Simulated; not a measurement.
**Run report: Fe$_{2}$As, single-point calculation**

The run: single-point calculation of Fe$_{2}$As (6 atoms in the cell). Method and program: DFT, PBE, plane waves, PAW, spin-polarised.

The structure was made by swapping elements on the sites of another compound; it need not be a known phase. Figures and captions count atoms from 1; the log counts them from 0 in places.

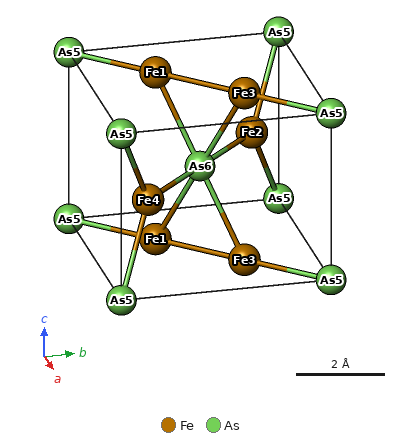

The structure (ball-and-stick view of the cell of the calculation, seen at an oblique angle; atoms are numbered from 1 in the order of the input). Near neighbours in the crystal (not all of them lie inside the picture): Fe has 3 As at 2.30 to 2.38 Å and 1 Fe at 2.37 Å; As has 6 Fe at 2.30 to 2.38 Å.

Input:
```yaml
crystal:
  lattice:
    - [4.9324152076, 0.0, 0.0]
    - [0.0, 4.9324152076, 0.0]
    - [0.0, 0.0, 4.126399963]
  atoms:
    - { symbol: Fe, position: [0.3303054592, 0.3303054592, 0.0], spin: 2.64 }
    - { symbol: Fe, position: [0.1696945408, 0.8303054592, 0.5], spin: 2.64 }
    - { symbol: Fe, position: [0.6696945408, 0.6696945408, 0.0], spin: 2.64 }
    - { symbol: Fe, position: [0.8303054592, 0.1696945408, 0.5], spin: 2.64 }
    - { symbol: As, position: [0.0, 0.0, 0.0] }
    - { symbol: As, position: [0.5, 0.5, 0.5] }
basis:
  ecutwfc: 420
kpoints:
  mp_grid: { grid: [10, 10, 12] }
hamiltonian:
  xc: pbe
scf:
  occupations: { method: gaussian, width: 0.1 }
  initial_density: { chi_scale: 0.0 }
output:
  forces: true
  eigenvalues: true
  stress: true
magnetization:
  spin_polarized: true
```

Run on 1 thread of Intel Xeon (Granite Rapids), 192 GiB of memory available, shared host.

Command:
```bash
dft run input.yaml --threads 1 --pin off --max-ram 2560MiB --backend cpu --events-out ev --progress --plain --runs-dir out
```

Output:
```
Engine: dft, x86_64-unknown-linux-gnu
Pseudopotentials: kind: paw
Pseudopotential: Fe, paw, valence charge 16, recommended cutoff 420 eV (normal), Fe.paw
Pseudopotential: As, paw, valence charge 15, recommended cutoff 420 eV (normal), As.paw
Functional definition: PBE
  parameter kappa = 0.804
  parameter beta = 0.06672455060314922
  exchange = pbe_x(kappa = kappa, mu = beta*pi^2/3)
  correlation = pbe_c(beta = beta)
Crystal: 6 atoms, lattice volume = 100.390 Å³
Basis set: ecut = 420 eV, 1969 PW (Γ), exchange–correlation on 72×72×60 points (8 copies of the dense FFT grid, shifted against one another)
Bands: 63, of which v1, the nominal top of the filled ones, is band 47 counted from 1 (46 counted from 0)
Symmetry: 16 space group operations
Space group: P42/mnm (ITA 136), of the structure as read, at distance tolerance 4.6e-5 Å
Magnetic group: BNS 136.495 (UNI 1155), of the structure as read, at distance tolerance 4.6e-5 Å
k-points: 147 of 1200
Non-local potential: Fe, projectors of the file, l = 0: 3, l = 1: 2, l = 2: 3, l = 3: 1
Non-local potential: As, projectors of the file, l = 0: 2, l = 1: 2, l = 2: 3, l = 3: 1
PAW form: soft (Blöchl's): semilocal exchange-correlation on the pseudo side does not see the compensation charge
PAW one-centre angular grid: Fe, 590 points (default); XC on 64 Gauss nodes
PAW one-centre angular grid: As, 590 points (default); XC on 64 Gauss nodes
Initial density: superposition of atomic densities (chi_scale 0, normalization cell)
Starting moments: Σ|m| = 10.56 μB on 4 of 6 sites
Initial wavefunctions: pseudopotential atomic-orbital guess
Functional: x = pbe(κ = 0.804, μ = 0.2195149727645171), c = pbe(β = 0.06672455060314922)
iter 1 solved again at ethr=1.46e-3 eV; its pass at ethr=3.10e-3 eV (dr2=1.37e0 eV) is discarded
SCF iter   1: F=—  HF=-27628.220815 eV  |F-HF|=—  |Δ(HF+E_count)|=         —  Δρ=4.89e-2 (↑2.98e-2 ↓4.89e-2)  dr2=1.39e0  dr2_m=1.21e0  M=11.134 μB ∫|m|=11.466 μB  β_m=0.30  ethr=1.46e-3  ⟨swp⟩=1.5  Hψ=83366  notcnv=0
Mixer restart at iter 1: flushing history
preconditioner: auto → Kerker (q_TF=auto, 2.699 Å⁻¹)  [metal: Δε(μ)=0.001 eV  Ē_g=7.358 eV  σ=0.100 eV  W_gap=0.01  n_scr=30 (ndim 8)  ℏωp=24.0 eV  f_vac=0.000  D(μ)=7.12/eV (n_scr^D=80)]
spin=Collinear: Kerker preconditioning applied to the charge; magnetization (m = ρ↑ − ρ↓) channel mixes plain (no charge-response kernel on spin).
SCF iter   2: F=—  HF=-27628.866626 eV  |F-HF|=—  |Δ(HF+E_count)|=   6.46e-1  Δρ=2.77e-2 (↑2.46e-2 ↓2.77e-2)  dr2=7.99e-1  dr2_m=4.97e-1  M=10.872 μB ∫|m|=11.271 μB  β_m=0.55  ethr=1.46e-3  ⟨swp⟩=2.0  Hψ=20907  notcnv=0
SCF iter   3: F=—  HF=-27630.917757 eV  |F-HF|=—  |Δ(HF+E_count)|=    2.05e0  Δρ=1.08e-2 (↑8.09e-3 ↓1.08e-2)  dr2=2.80e-1  dr2_m=3.54e-2  M=10.319 μB ∫|m|=10.854 μB  β_m=0.61  ethr=8.50e-4  ⟨swp⟩=3.1  Hψ=35495  notcnv=0  defer=317
SCF iter   4: F=—  HF=-27631.066673 eV  |F-HF|=—  |Δ(HF+E_count)|=   1.49e-1  Δρ=1.15e-2 (↑4.31e-3 ↓1.15e-2)  dr2=2.96e-1  dr2_m=2.16e-2  M=10.119 μB ∫|m|=10.698 μB  β_m=0.81  ethr=2.98e-4  ⟨swp⟩=2.5  Hψ=29949  notcnv=0  defer=1782
SCF iter   5: F=—  HF=-27631.089960 eV  |F-HF|=—  |Δ(HF+E_count)|=   2.33e-2  Δρ=5.34e-3 (↑3.05e-3 ↓5.34e-3)  dr2=4.38e-2  dr2_m=1.87e-3  M=9.972 μB ∫|m|=10.579 μB  β_m=0.90  ethr=2.98e-4  ⟨swp⟩=2.0  Hψ=27362  notcnv=0  defer=1803
SCF iter   6: F=—  HF=-27631.098343 eV  |F-HF|=—  |Δ(HF+E_count)|=   8.38e-3  Δρ=2.38e-3 (↑1.04e-3 ↓2.38e-3)  dr2=9.12e-3  dr2_m=6.10e-4  M=10.003 μB ∫|m|=10.611 μB  β_m=0.82  ethr=4.66e-5  ⟨swp⟩=2.4  Hψ=31995  notcnv=0  defer=1770
SCF iter   7: F=—  HF=-27631.096968 eV  |F-HF|=—  |Δ(HF+E_count)|=   1.38e-3  Δρ=4.12e-4 (↑2.73e-4 ↓4.12e-4)  dr2=3.46e-4  dr2_m=2.61e-5  M=10.000 μB ∫|m|=10.612 μB  β_m=0.87  ethr=9.70e-6  ⟨swp⟩=2.0  Hψ=27673  notcnv=0  defer=1794
SCF iter   8: F=—  HF=-27631.097079 eV  |F-HF|=—  |Δ(HF+E_count)|=   1.11e-4  Δρ=1.97e-4 (↑1.81e-4 ↓1.97e-4)  dr2=1.06e-4  dr2_m=2.50e-6  M=9.999 μB ∫|m|=10.613 μB  β_m=0.93  ethr=3.68e-7  ⟨swp⟩=2.1  Hψ=32397  notcnv=0  defer=1794
SCF iter   9: F=—  HF=-27631.097078 eV  |F-HF|=—  |Δ(HF+E_count)|=   1.34e-6  Δρ=4.17e-5 (↑3.32e-5 ↓4.17e-5)  dr2=5.97e-6  dr2_m=2.11e-7  M=9.998 μB ∫|m|=10.613 μB  β_m=0.97  ethr=1.13e-7  ⟨swp⟩=2.0  Hψ=22156  notcnv=0  defer=1794
SCF iter  10: F=—  HF=-27631.097080 eV  |F-HF|=—  |Δ(HF+E_count)|=   2.48e-6  Δρ=2.11e-5 (↑1.07e-5 ↓2.11e-5)  dr2=6.83e-7  dr2_m=1.21e-7  M=9.998 μB ∫|m|=10.613 μB  β_m=0.98  ethr=6.35e-9  ⟨swp⟩=2.0  Hψ=24161  notcnv=0  defer=1794
SCF iter  11: F=—  HF=-27631.097080 eV  |F-HF|=—  |Δ(HF+E_count)|=   9.47e-8  Δρ=7.77e-6 (↑3.70e-6 ↓7.77e-6)  dr2=7.79e-8  dr2_m=1.75e-8  M=9.998 μB ∫|m|=10.612 μB  β_m=0.95  ethr=7.27e-10  ⟨swp⟩=2.2  Hψ=25178  notcnv=0  defer=1794
SCF iter  12: F=-27631.097080 eV  HF=-27631.097080 eV  |F-HF|=9.97e-9  |Δ(HF+E_count)|=   3.40e-9  Δρ=2.35e-6 (↑1.87e-6 ↓2.35e-6)  dr2=1.53e-8  dr2_m=1.79e-10  M=9.998 μB ∫|m|=10.612 μB  ethr=8.29e-11  ⟨swp⟩=7.7  Hψ=75601  notcnv=0
SCF 1 converged in 12 iterations: F = -27631.097080 eV  dr2 = 1.53e-8
  greatest PAW one-centre occupation: 1.003 electrons in one spin orbital (limit 2), on the Fe atom at site 3 (counted from 0), in its partial waves of l = 1
```

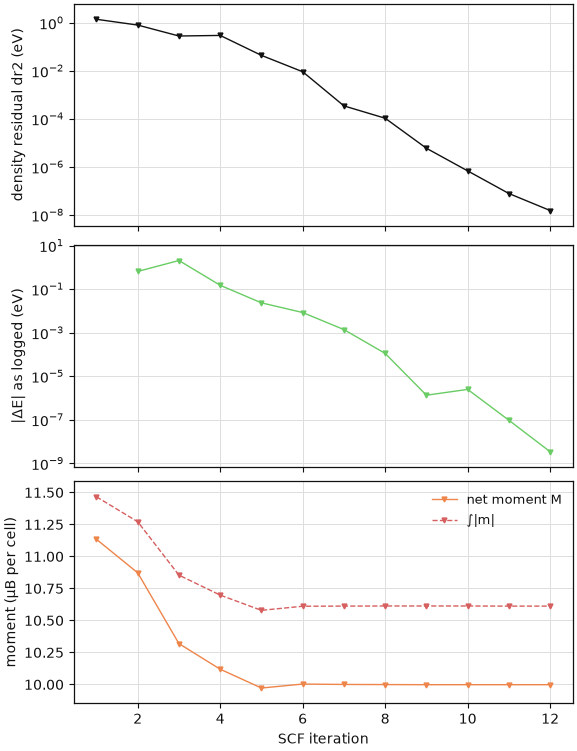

Convergence of the self-consistent field: density residual dr2, size of the energy change and magnetic moment against the SCF iteration. The residual falls almost steadily, with no more than small rises. The net moment goes from 11.1 to 10.0 μB per cell.

```
WARN: an SCF from antiferromagnetic starting moments (-2.64, 2.64, -2.64, 2.64, 0.00, 0.00 Bohr magnetons, atom by atom) was not made, by what the run has read of turns of its moments that order reads lower: the deck asks for what bars it, or types moments that do (magnetization.spin_polarized, in the input reference, names some of the keys), or the run goes by scf.lower_state_search: light, the default, which as a rule tries one only behind a close that has lost an order of both signs, or on which an open d or half-filled 4f shell of a PAW file has lost a moment that was set nearer to Hund's than to what is left; or, under a Hubbard U, one that names an f shell that the input leaves bare beside given moments, or a larger moment for a shell of low spin that is given one. standard, with a start from the atoms, tries one behind each close (in a relaxation, ahead of its steps or at their end). To set out from that order, type those moments (crystal.atoms[].spin; where shells were raised to Hund's moment, beside crystal.symmetry.detect: false) under scf.lower_state_search: light. The bands of the close that named these starting moments, or of the one ahead of a search that led to it (under cold or Methfessel-Paxton smearing those of the Gaussian ahead of it) read a cost of -68.14 meV for the turn to them, carried on from a small turn (-68.14 by the pairs of d shells alone)
SCF converged after 12 iterations
Magnetization: 9.9976 μB (51.9988 up, 42.0012 down)
Absolute magnetization: 10.6155 μB (∫|ρ↑−ρ↓|, with the PAW one-centre terms)
Spin contamination: 0.2175 ħ² per cell (⟨S²⟩ above its minimum at these occupations)
Per-site moments (μB) at R_I (Å): [(2.4344340285347106, 0.9504172945325592), (2.434434028534708, 0.9504172945325592), (2.4344340285347106, 0.9504172945325594), (2.434434028534708, 0.9504172945325592), (-0.02007729243617692, 0.9504172945325592), (-0.020077292436176643, 0.9504172945325592)]
Free energy (F): -27631.097080 eV
Harris-Foulkes:  -27631.097080 eV  (|F-HF|=9.97e-9)
Internal energy: -27631.064718 eV  (E = F + TS)
E sigma→0 (E₀):  -27631.080899 eV
Entropy (-TS):   -0.032362 eV (-5.394 meV/atom)
Fermi energy:    12.611042 eV
--- Per-component energies (eV) ---
  E_band       = -1644.543334
  E_kinetic    = 1602.130788
  E_local      = -14070.628849  (includes V_loc(G=0)·N_el)
  E_nonlocal   = -442.623005
  E_hartree    = 6389.722905
  E_xc         = -623.204550
  E_vxc        = -756.745067  (∫ρ·V_xc dr)
  E_paw        = -9150.997910  (= ΣΔE_a)
  E_vpaw       = -756.116326  (= ΣTr[D̂ρ^β])
  E_aug_tail   = 0.003577  (compensation charges beyond the density's cutoff)
  E_ewald      = -11335.467674
  E_smearing   = -0.032362  (= −TS)
  E_closure    = 0.000000  (closes the sum)
  Σ components = -27631.097080   (vs F -27631.097080, Δ=0.00e0)
--- Forces (eV/Å), atoms counted from 1 ---
  atom   1  Fe     0.00704262     0.00704262     0.00000000
  atom   2  Fe    -0.00704262     0.00704262     0.00000000
  atom   3  Fe    -0.00704262    -0.00704262     0.00000000
  atom   4  Fe     0.00704262    -0.00704262     0.00000000
  atom   5  As     0.00000000    -0.00000000     0.00000000
  atom   6  As    -0.00000000     0.00000000     0.00000000
  max |Σ_I F_I| component: 1.99e-17 eV/Å
--- Stress (GPa, compression-positive) ---
        0.085439       0.000000       0.000000
        0.000000       0.085439       0.000000
        0.000000       0.000000       0.213907
  P = ⅓ Tr σ = 0.1283 GPa (1.283 kbar)
--- Band table (eV; the first three rows and the last of 294) ---
  k-point 0 ↑: bands = ["-75.7982", "-75.7961", "-75.7698", "-75.7698", "-42.0095", "-41.9972", "-41.9294", "-41.9294", "-41.9149", "-41.9052", "-41.7980", "-41.7980", "-41.7827", "-41.7690", "-41.7521", "-41.7521", "-23.1096", "-23.1096", "-23.1090", "-23.1090", "-23.0848", "-23.0845", "-23.0784", "-23.0728", "-23.0391", "-23.0391", "-0.2143", "1.3768", "7.0498", "7.2749", "7.2749", "8.2655", "8.8838", "8.8838", "9.2505", "9.2988", "9.8593", "9.8593", "9.8984", "10.0001", "10.2645", "10.2779", "10.3787", "10.3787", "10.5928", "10.8214", "10.8214", "10.8599", "11.0365", "11.6936", "11.6936", "13.6228", "14.5564", "14.6693", "14.6693", "15.1494", "15.4609", "18.4520", "18.4938", "19.1345", "19.1345", "20.6223", "20.6223"]
  k-point 1 ↑: bands = ["-75.7982", "-75.7961", "-75.7698", "-75.7698", "-42.0092", "-41.9973", "-41.9294", "-41.9294", "-41.9147", "-41.9053", "-41.7980", "-41.7980", "-41.7826", "-41.7693", "-41.7521", "-41.7521", "-23.1096", "-23.1095", "-23.1092", "-23.1092", "-23.0848", "-23.0845", "-23.0782", "-23.0728", "-23.0391", "-23.0391", "-0.1725", "1.3759", "7.0201", "7.3205", "7.3205", "8.1883", "8.8662", "8.8662", "9.2654", "9.3029", "9.8662", "9.8662", "9.8894", "9.9940", "10.2408", "10.2653", "10.4012", "10.4012", "10.6059", "10.8204", "10.8204", "10.8749", "10.9005", "11.6989", "11.6989", "13.7059", "13.9892", "14.5523", "14.5523", "15.6124", "15.8439", "18.4815", "18.7228", "18.7228", "18.7344", "20.9561", "21.0639"]
  k-point 2 ↑: bands = ["-75.7981", "-75.7962", "-75.7698", "-75.7698", "-42.0086", "-41.9979", "-41.9294", "-41.9294", "-41.9142", "-41.9058", "-41.7981", "-41.7981", "-41.7822", "-41.7702", "-41.7521", "-41.7521", "-23.1097", "-23.1097", "-23.1096", "-23.1095", "-23.0848", "-23.0845", "-23.0778", "-23.0729", "-23.0391", "-23.0391", "-0.0505", "1.3673", "6.9411", "7.4509", "7.4509", "7.9604", "8.8184", "8.8184", "9.3052", "9.3055", "9.8667", "9.8928", "9.8928", "9.9530", "10.1517", "10.2608", "10.4567", "10.4567", "10.6417", "10.7024", "10.8186", "10.8186", "10.9027", "11.7155", "11.7155", "13.2052", "13.9497", "14.2013", "14.2013", "16.1372", "16.7837", "18.1836", "18.1836", "18.5921", "19.3770", "19.9800", "21.3404"]
  k-point 146 ↓: bands = ["-72.9775", "-72.9775", "-72.9478", "-72.9478", "-39.3527", "-39.3527", "-39.1635", "-39.1635", "-39.1364", "-39.1364", "-39.1236", "-39.1236", "-38.9367", "-38.9367", "-38.9107", "-38.9107", "-23.1200", "-23.1200", "-23.1151", "-23.1151", "-23.0861", "-23.0861", "-23.0758", "-23.0758", "-23.0454", "-23.0454", "1.1362", "1.1362", "7.2241", "7.2241", "8.1719", "8.1719", "9.1549", "9.1549", "11.3004", "11.3004", "11.5149", "11.5149", "11.9633", "11.9633", "12.2574", "12.2574", "12.5601", "12.5601", "12.6357", "12.6357", "13.2611", "13.2611", "13.6812", "13.6812", "13.7085", "13.7085", "14.1100", "14.1100", "18.4429", "18.4429", "19.9282", "19.9282", "20.0056", "20.0056", "21.9397", "21.9397", "23.2604"]
```

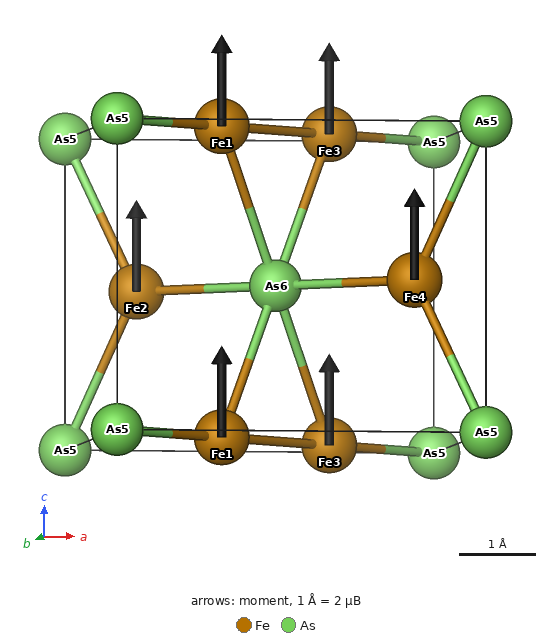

Magnetic moments of the sites as black arrows (ball-and-stick view of the cell of the calculation, seen at an oblique angle; atoms are numbered from 1 in the order of the input); small moments hardly show. The run is collinear, so the axis drawn is arbitrary. Site moments: all 4 Fe atoms (2.43 μB). They are counted near the atoms and needn't add up to the moment of the cell.

Summary:

- outcome: converged
- space group (tolerance 0.01 Å): P4₂/mnm (136)
- electrons treated: 94
- free energy: −27631.0971 eV
- Fermi energy: 12.611 eV
- gap on the k-point mesh: none (metallic)
- net moment of the cell: 10.00 μB
- integrated absolute moment: 10.62 μB
- pressure: 0.13 GPa
- largest force (length of the vector): 0.010 eV/Å
- wall time: 78 s
- peak memory: 1.4 GiB

Notes:

Settings chosen away from the usual ones: scf.initial_density.chi_scale set to 0.0; kpoints.mp_grid.grid set to [10, 10, 12] (from [8, 8, 10]). The electronic state found may not be the lowest one. Warnings of the run: another magnetic order may lie lower.
